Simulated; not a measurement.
# O on Cu(111): change of the work function

How does O on the fcc site change the work function of Cu(111) as the layer fills?

Calculated with an electronic-structure code; plane-wave DFT, PBE, built-in PAW.

**1. Set-up**

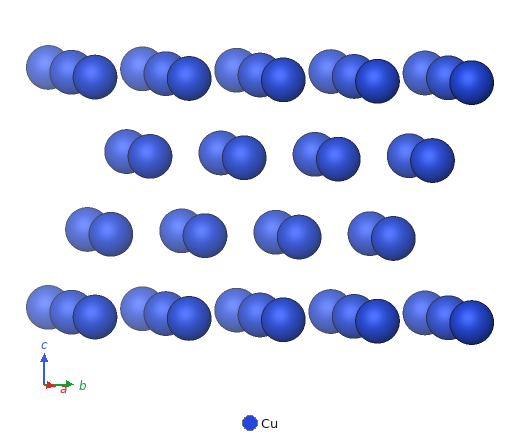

The starting structure, seen from the side, with the c axis up (copper blue). 2×4×1 cells are drawn. Some periodic images of atoms are drawn too.

The cell holds 4 atoms: 4 Cu. Cell: a = 2.553 Å, b = 2.553 Å, c = 24.253 Å, α = 90.0°, β = 90.0°, γ = 60.0°. Vacuum lies along c.

**2. The clean slab**

The bare slab comes first, as the zero from which every change is counted. The two lowest layers are held at bulk places and the upper ones relax. The dipole correction removes the false field that a one-sided slab makes across the periodic vacuum, so each face gets a flat vacuum level of its own.

input.yaml reads:

```yaml
crystal:
  lattice:
    - [2.5526554801, 0.0, 0.0]
    - [1.27632774, 2.2106644929, 0.0]
    - [0.0, 0.0, 24.2527034153]
  atoms:
    - { symbol: Cu, position: [0.0, 0.0, 0.3710926508] }
    - { symbol: Cu, position: [0.3333333333, 0.3333333333, 0.4570308836] }
    - { symbol: Cu, position: [0.6666666667, 0.6666666667, 0.5429691164] }
    - { symbol: Cu, position: [0.0, 0.0, 0.6289073492] }
kpoints:
  mp_grid: { grid: [12, 12, 1] }
hamiltonian:
  xc: pbe
scf:
  occupations: { method: fermi_dirac, width: 0.1 }
  convergence: { dr2_threshold: 1.0e-08 }
efield:
  axis: 3
  dipole_correction: true
  ramp_position: 0.97
  ramp_width: 0.06
relax:
  f_tol: 0.02
  max_steps: 60
  constraints: [{ sites: [0, 1] }]
output:
  write_potential: true
  write_density: true
  volumetric_format: npy
```

Run with:

```
$ dft run input.yaml --threads 4 --pin off --max-ram 6144MiB --backend cpu --events-out ev --progress --plain --runs-dir out
```

Numbers of over 12 decimals in the logs are rounded to 6 here.

The program printed:

```text
Engine: dft, aarch64-unknown-linux-gnu
Pseudopotentials: kind: paw
Pseudopotential: Cu, paw, valence charge 19, recommended cutoff 420 eV (normal), Cu.paw
Functional definition: PBE
  parameter kappa = 0.804
  parameter beta = 0.066725
  exchange = pbe_x(kappa = kappa, mu = beta*pi^2/3)
  correlation = pbe_c(beta = beta)
Crystal: 4 atoms, lattice volume = 136.860 Å³
Basis set: ecut = 420 eV, 2739 PW (Γ), exchange–correlation on 36×36×360 points (8 copies of the dense FFT grid, shifted against one another)
Bands: 46, of which v1, the nominal top of the filled ones, is band 38 counted from 1 (37 counted from 0)
Symmetry: 6 space group operations
k-points: 19 of 144 (time reversal used)
Non-local potential: Cu, projectors of the file, l = 0: 3, l = 1: 2, l = 2: 3, l = 3: 1
PAW form: soft (Blöchl's): semilocal exchange-correlation on the pseudo side does not see the compensation charge
PAW one-centre angular grid: Cu, 590 points (default); XC on 64 Gauss nodes
Initial density: superposition of atomic densities (neutral atoms: chi_scale 0, normalization atom), corrected by the library's trained network
Initial wavefunctions: pseudopotential atomic-orbital guess
Functional: x = pbe(κ = 0.804, μ = 0.219515), c = pbe(β = 0.066725)
SCF iter   1: F=—  HF=-26499.782585 eV  |F-HF|=—  |Δ(HF+E_count)|=         —  Δρ=1.47e-3  dr2=6.66e-3  ethr=1.77e-3  p=0.000 e·Å  D=5.28e-14 V/Å  ΔV_dip=-0.00 eV  dr2_dipole=2.84e-8  V_vac-E_F(+/−)=4.73/4.73 eV  ⟨swp⟩=8.5  Hψ=3842  notcnv=0  defer=14
efield: sawtooth ramp at fractional position 0.9700 (set: `efield.ramp_position`, or a place that a band, a saddle search or an elastic batch's reference lends), width 0.0600; the density the first Hamiltonian is built on has a dipole p = 0.000 e·Å; the dipole correction subtracts the counter field D = 5.28e-14 V/Å, which shifts the + side's vacuum level by -0.00 eV against the − side's; the planar-averaged density in the ramp window peaks in size at 4.1e-5 e/Å³
preconditioner: auto → LDOS  [insulator: Δε(μ)=0.354 eV  Ē_g=8.430 eV  σ=0.100 eV  W_gap=0.62  n_scr=18 (ndim 8)  ℏωp=21.1 eV  f_vac=0.614  D(μ)=1.13/eV (n_scr^D=8)  ε∞_Penn≈7.2  β→1.0]
SCF iter   2: F=—  HF=-26499.789734 eV  |F-HF|=—  |Δ(HF+E_count)|=   7.15e-3  Δρ=2.64e-3  dr2=1.12e-2  ethr=8.77e-6  p=0.000 e·Å  D=7.48e-6 V/Å  ΔV_dip=-0.00 eV  dr2_dipole=6.76e-8  V_vac-E_F(+/−)=4.82/4.82 eV  ⟨swp⟩=2.9  Hψ=2151  notcnv=0  defer=27
SCF iter   3: F=—  HF=-26499.788157 eV  |F-HF|=—  |Δ(HF+E_count)|=   1.58e-3  Δρ=2.15e-3  dr2=3.58e-3  ethr=8.77e-6  p=-0.000 e·Å  D=-6.61e-6 V/Å  ΔV_dip=0.00 eV  dr2_dipole=3.88e-9  V_vac-E_F(+/−)=4.78/4.78 eV  ⟨swp⟩=2.1  Hψ=1535  notcnv=0  defer=27
SCF iter   4: F=—  HF=-26499.787339 eV  |F-HF|=—  |Δ(HF+E_count)|=   8.18e-4  Δρ=2.43e-4  dr2=1.31e-4  ethr=4.72e-6  p=-0.000 e·Å  D=-1.37e-6 V/Å  ΔV_dip=0.00 eV  dr2_dipole=1.46e-9  V_vac-E_F(+/−)=4.77/4.77 eV  ⟨swp⟩=2.0  Hψ=1282  notcnv=0  defer=27
SCF iter   5: F=—  HF=-26499.787325 eV  |F-HF|=—  |Δ(HF+E_count)|=   1.44e-5  Δρ=1.75e-4  dr2=3.18e-5  ethr=1.73e-7  p=-0.000 e·Å  D=-7.33e-8 V/Å  ΔV_dip=0.00 eV  dr2_dipole=8.30e-13  V_vac-E_F(+/−)=4.78/4.78 eV  ⟨swp⟩=2.1  Hψ=1339  notcnv=0  defer=27
SCF iter   6: F=—  HF=-26499.787338 eV  |F-HF|=—  |Δ(HF+E_count)|=   1.32e-5  Δρ=1.60e-4  dr2=2.49e-5  ethr=4.18e-8  p=0.000 e·Å  D=1.04e-7 V/Å  ΔV_dip=-0.00 eV  dr2_dipole=1.87e-12  V_vac-E_F(+/−)=4.78/4.78 eV  ⟨swp⟩=2.3  Hψ=1426  notcnv=0  defer=27
SCF iter   7: F=—  HF=-26499.787336 eV  |F-HF|=—  |Δ(HF+E_count)|=   1.60e-6  Δρ=5.82e-5  dr2=3.29e-6  ethr=3.27e-8  p=0.000 e·Å  D=4.69e-8 V/Å  ΔV_dip=-0.00 eV  dr2_dipole=3.96e-12  V_vac-E_F(+/−)=4.78/4.78 eV  ⟨swp⟩=2.3  Hψ=1131  notcnv=0  defer=27
SCF iter   8: F=—  HF=-26499.787328 eV  |F-HF|=—  |Δ(HF+E_count)|=   7.87e-6  Δρ=1.25e-5  dr2=1.97e-7  ethr=4.33e-9  p=-0.000 e·Å  D=-1.05e-8 V/Å  ΔV_dip=0.00 eV  dr2_dipole=2.53e-13  V_vac-E_F(+/−)=4.78/4.78 eV  ⟨swp⟩=2.1  Hψ=1227  notcnv=0  defer=27
SCF iter   9: F=-26499.787329 eV  HF=-26499.787329 eV  |F-HF|=4.33e-9  |Δ(HF+E_count)|=   1.91e-7  Δρ=2.15e-6  dr2=4.92e-9  ethr=1.32e-11  p=0.000 e·Å  D=1.18e-7 V/Å  ΔV_dip=-0.00 eV  dr2_dipole=2.32e-12  V_vac-E_F(+/−)=4.79/4.79 eV  ⟨swp⟩=8.4  Hψ=6816  notcnv=0
SCF 1 converged in 9 iterations: F = -26499.787329 eV  dr2 = 4.92e-9
  greatest PAW one-centre occupation: 1.000 electrons in one spin orbital (limit 2), on the Cu atom at site 3 (counted from 0), in its partial waves of l = 0
relax step   1: F+E_penalty+E_count = -26499.78732861 eV  Δ(F+E_penalty+E_count) = +0.000e0 eV  max|allowed force component| = 1.263e-2 eV/Å  Δτ_max = 0.0000 Å  (9 SCF iters, accepted)
NSCF: frozen V_eff on 19 k-points
the band table was solved once a step of the walk had ended and its energy, with any forces and stress, was formed, with the checks that follow a solve (4565 applications of the Hamiltonian). They found nothing against the state; the energy, forces and stress were not computed again (output.eigenvalues in the input reference)
WARN: The input density's exchange-correlation potential varies sharply where the density is thin. Do not read a vacuum level from v_tot or v_xc, or from such a field of the output density. On a cell that repeats whose density bears no net charge and no dipole along the vacuum's axis use v_es (v_loc + v_h of the components); under efield.dipole_correction with no amplitude use v_es + v_field, which holds any external [...]
SCF converged after 9 iterations
Free energy (F): -26499.787329 eV
Harris-Foulkes:  -26499.787329 eV  (|F-HF|=4.33e-9)
Internal energy: -26499.748950 eV  (E = F + TS)
E sigma→0 (E₀):  -26499.768139 eV
Entropy (-TS):   -0.038378 eV (-9.595 meV/atom)
Fermi energy:    2.702448 eV
Dipole field:    D = -0.000002 V/Å  (p = -0.000002 e·Å, saw-weighted, corrected)
Work function:   Φ+ = 4.7859 eV   Φ− = 4.7858 eV
Levels:          The Fermi level and band energies are counted from a zero that moves with the ramp; work functions are not
--- Per-component energies (eV) ---
  E_band       = -2495.104486
  E_kinetic    = 1198.592196
  E_local      = -181627.940614  (includes V_loc(G=0)·N_el)
  E_nonlocal   = 1563.718189
  E_hartree    = 89322.477505
  E_xc         = -355.976173
  E_vxc        = -459.154347  (∫ρ·V_xc dr)
  E_paw        = -6655.772123  (= ΣΔE_a)
  E_vpaw       = -1815.295434  (= ΣTr[D̂ρ^β])
  E_aug_tail   = 0.001085  (compensation charges beyond the density's cutoff)
  E_efield     = 0.000000  (sawtooth field / dipole correction)
  E_vefield    = 0.000000  (∫n·V_field dr)
  E_ewald      = 70055.150985
  E_smearing   = -0.038378  (= −TS)
  E_closure    = -0.000000  (closes the sum)
  Σ components = -26499.787329   (vs F -26499.787329, Δ=0.00e0)
--- Forces (eV/Å), atoms counted from 1 ---
  atom   1  Cu     0.00000000     0.00000000     0.01262881
  atom   2  Cu     0.00000000     0.00000000     0.00864269
  atom   3  Cu    -0.00000000     0.00000000    -0.00864295
  atom   4  Cu     0.00000000    -0.00000000    -0.01263010
  max |Σ_I F_I| component: 1.56e-6 eV/Å
--- Band table (eV; the first three rows and the last of 19) ---
  k-point 0: bands = [... 34 lower, 0.7015, 0.9883, 0.9883, 1.1278, 1.1278, 1.4792, 2.4508, 6.9317, ... 4 higher]
  k-point 1: bands = [... 34 lower, 0.7069, 0.7722, 0.9591, 0.9858, 1.1309, 1.9111, 3.0010, 7.1104, ... 4 higher]
  k-point 2: bands = [... 34 lower, 0.6428, 0.7099, 0.9780, 1.1384, 1.2113, 2.6414, 4.1277, 7.6456, ... 4 higher]
  k-point 18: bands = [... 34 lower, 1.0442, 1.0505, 6.1270, 6.3749, 6.3749, 7.1516, 7.1516, 7.9011, ... 4 higher]
--- Relaxed structure (1 steps of the walk, 1 accepted, 0 SCFs on fresh bases) ---
  F+E_penalty+E_count = -26499.78732861 eV   max|allowed force component| = 1.263e-2 eV/Å
  atoms:
    - { symbol: Cu, position: [0.0, 0.0, 0.3710926508] }
    - { symbol: Cu, position: [0.333333, 0.333333, 0.4570308836] }
    - { symbol: Cu, position: [0.666667, 0.666667, 0.5429691164] }
    - { symbol: Cu, position: [0.0, 0.0, 0.6289073492] }
```

The job ended after 3.6 s (4 threads of Arm Neoverse V2, shared host; peak memory 0.46 GiB).

No atom moved by 0.005 Å in the relaxation.

This step gave:

| Item | Value |
| --- | --- |
| energy at zero smearing | -26499.7681 eV |
| work function, upper face | 4.786 eV |
| dipole along the normal | -1.78e-6 e·Å |

Running mean over 2.084 Å of the planar mean; the ramp of the sawtooth is left out. Electron's electrostatic potential energy less the Fermi level against z:

```tsv
z (Å)	electron's electrostatic potential energy less the Fermi level (eV)
3	4.79
4	4.79
5	4.78
6	4.73
7	4.11
8	-2.75
9	-8.54
10	-8.78
11	-8.83
12	-8.81
13	-8.82
14	-8.79
15	-8.69
16	-5.25
17	3.41
18	4.68
19	4.78
20	4.79
21	4.79
```

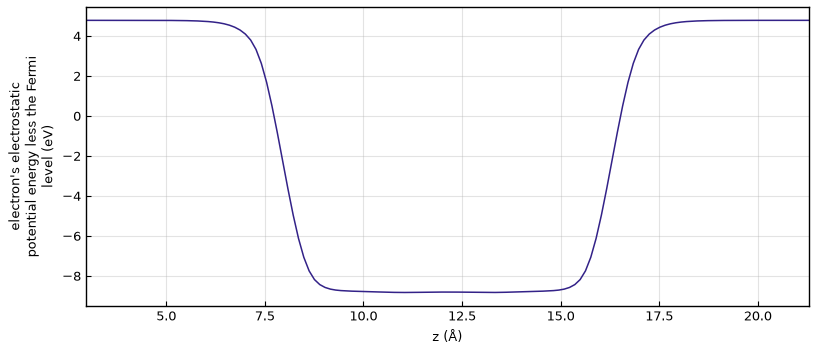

Electron's electrostatic potential energy less the Fermi level against z.

The work function of the upper face is 4.79 eV.

(Continued in part 2 of 3.)

[Logs are printed without paths, hosts, clocks, repeated set-up lines and the standing remarks that a program may print on its own settings, such as how far it seeks lower states.]

[Hosts, paths, dates, database ids (printed as entryN), source tags and the programs' standing remarks are cut or masked in the printed files.]

[Maps of the electrostatic potential energy from the program leave out the sawtooth potential of an applied field or a dipole correction, so their vacuum need not be flat; planar profiles and work functions include it.]
